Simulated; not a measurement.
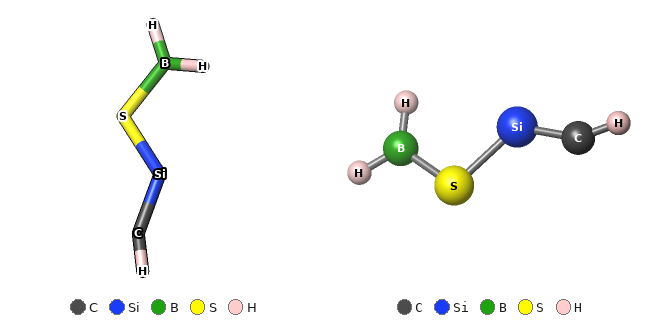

The same structure drawn twice, from different directions.

> Which formula does it have?

CH₃BSSi, 7 atoms: 1 carbon, 3 hydrogen, 1 boron, 1 sulfur and 1 silicon.

> How many atoms are distinct by symmetry?

7: 1 C, 1 Si, 1 B, 1 S, 1 H, 1 H, 1 H.

> Count the bonded pairs by element.

2 B–H, 1 C–Si, 1 B–S, 1 C–H, 1 S–Si. Sticks follow a distance rule.

> Give the symmetry (Schoenflies symbol).

Cs.

More results for the same structure follow; atom numbers are the same in all pictures, views and colours differ. Computed geometry: PBE0-D4/def2-TZVP optimisation. No frequency run is at hand to confirm it as a minimum.

Shape

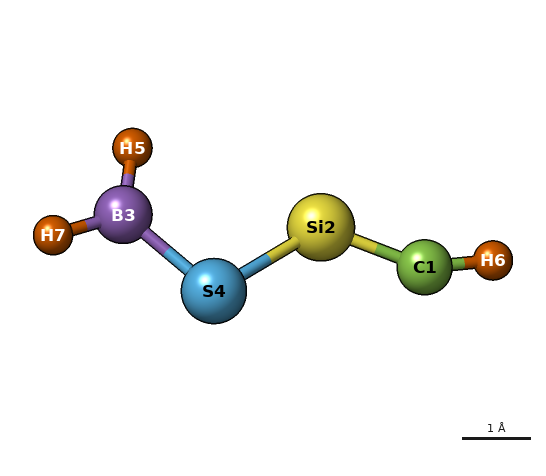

No frequency run is at hand to confirm it as a minimum.

Estimate the angles Si2–C1–H6, C1–Si2–S4, S4–B3–H5, S4–B3–H7, H5–B3–H7, Si2–S4–B3.

```tsv
angle	degrees
Si2–C1–H6	149.1
C1–Si2–S4	124.3
S4–B3–H5	122.0
S4–B3–H7	115.1
H5–B3–H7	122.8
Si2–S4–B3	101.4
```

Electronic properties

No frequency run is at hand to confirm it as a minimum. Method: RKS PBE0-D4/def2-TZVPP.

> Give the HOMO–LUMO gap at this level.

3.28 eV.

> What is the dispersion correction?

−14.5 kJ/mol.

> Estimate the HOMO energy (Kohn–Sham orbital).

−6.75 eV.

Dipole moment

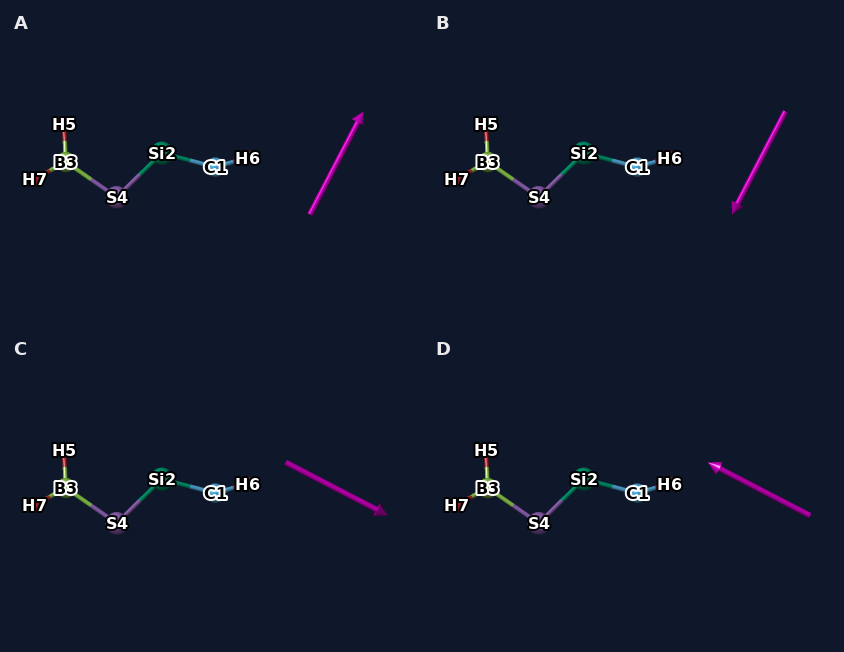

The same molecule four times, each with an arrow. No frequency run is at hand to confirm it as a minimum. Properties computed with RKS PBE0-D4/def2-TZVP.

> Which arrow points along the dipole moment, from the negative to the positive end?

D. The dipole moment is 0.97 D; it points from the side of H6 to the side of H7 (the outermost atoms at the two ends).

Charges

The questions are on Mulliken charges. No frequency run is at hand to confirm it as a minimum. Properties computed with RKS PBE0-D4/def2-TZVP.

> Which atom carries the highest charge (most positive or least negative)?

Si2 (0.20 e).

> And the lowest?

C1 (−0.32 e).

List the Mulliken charges.

```csv
atom,value (e)
C1,−0.32
Si2,0.20
B3,−0.06
S4,−0.07
H5,0.03
H6,0.18
H7,0.04
```

Mulliken values depend strongly on the basis set and can even reverse the polarity of a bond.

Wall times with 7 atoms in the input: PBE0-D4/def2-TZVPP, 2.8 s; PBE0-D4/def2-TZVP, 24 s. They ran on 2 threads of Arm Neoverse V2. Launch command: `dft run in.yaml --threads 2 --pin off --events-out ev --progress --plain --max-ram 4352MiB`. This isn't a like-for-like benchmark. The hosts were shared, so the times are rough. The program was a development build.
